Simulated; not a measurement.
## Electronic structure of GaMgNO (triplet) in real space

```xyz
4

Ga    0.5808    0.4266    1.3194
Mg    0.8655   -0.9652   -1.3606
N    -0.4127    1.3556   -0.2592
O    -0.3915    0.9119   -1.4049
```

Geometry: PBE0-D3(BJ)/def2-SVP; ⟨S²⟩ = 2.10, above the pure value of 2.00.

The calculation used isolated molecule in a Gaussian basis; Kohn-Sham density functional theory, functional PBE0.

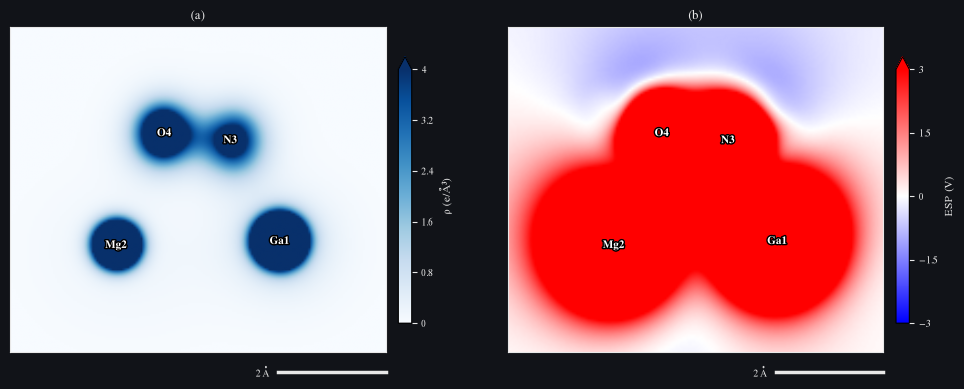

Figure 1. (a) total electron density; (b) electrostatic potential on the molecular plane.

**Read the bonding off the picture.**

The section cuts through Ga, Mg, N and O sites. N–O (1.23 Å): the density is about 3.4 e/Å³ at the midpoint. Ga–N (2.08 Å): ρ at the midpoint is about 0.52 e/Å³. Mg–O (2.26 Å): the density is about 0.22 e/Å³ at the midpoint. In this plane, outside the dense part of the molecule, the potential is most negative (−1.0 V) near O4.

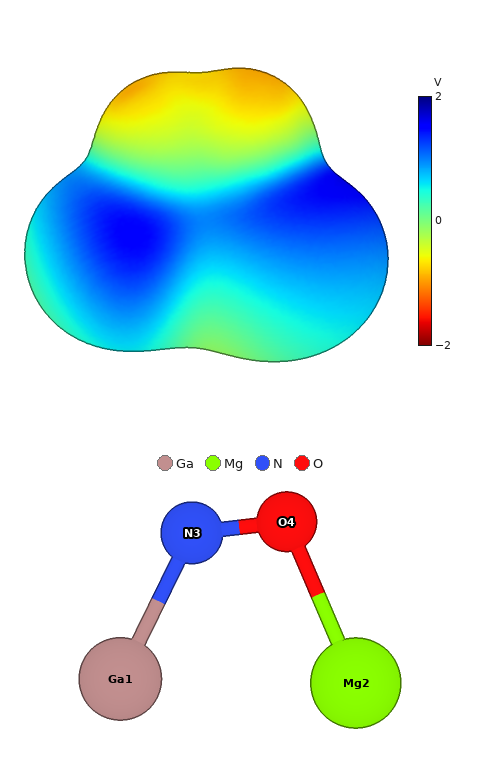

Figure 2. The molecular electrostatic potential painted on the density surface at 0.002 e/bohr³, seen across its widest extent; the colour scale runs from red (negative) to blue (positive). The bare structure is drawn below in the same view.

**Describe the electrostatic potential map.**

The most negative region (about −0.9 V, or −21 kcal/mol for a unit charge) lies over N3 and O4, the most positive (about +1.6 V, or +37 kcal/mol for a unit charge) over Mg2.

**How polar is the molecule by this calculation?**

Its dipole moment is 1.15 D.

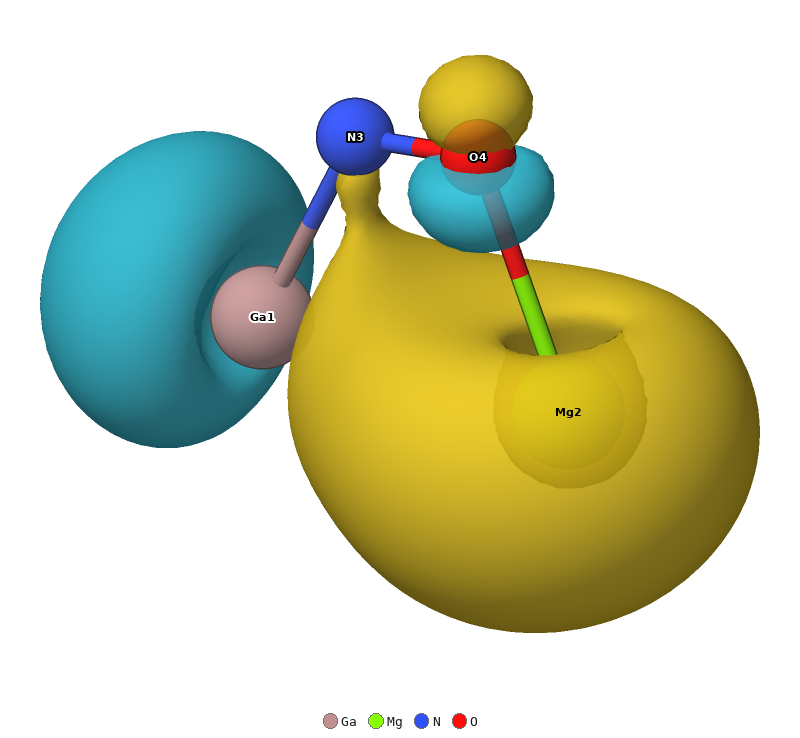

Figure 3. One frontier orbital at ±0.1 Å⁻³ᐟ² (yellow and cyan are the two phases), seen at a tilt.

**Which orbital is it: HOMO (α) or LUMO (α)?**

The HOMO (α), at −5.22 eV. By Hirshfeld shares it lies mainly on Mg2 (about 55 %) and Ga1 (about 40 %).

The run behind this (4 atoms in its input) took 12 s (wall time) on one thread of Intel Xeon 6975P-C (Granite Rapids). Command: `dft run input.yaml --threads 1 --pin off --max-ram 2610MiB --events-out events.jsonl --progress --plain --runs-dir runs`. The host was shared with other jobs. The program was a development build.
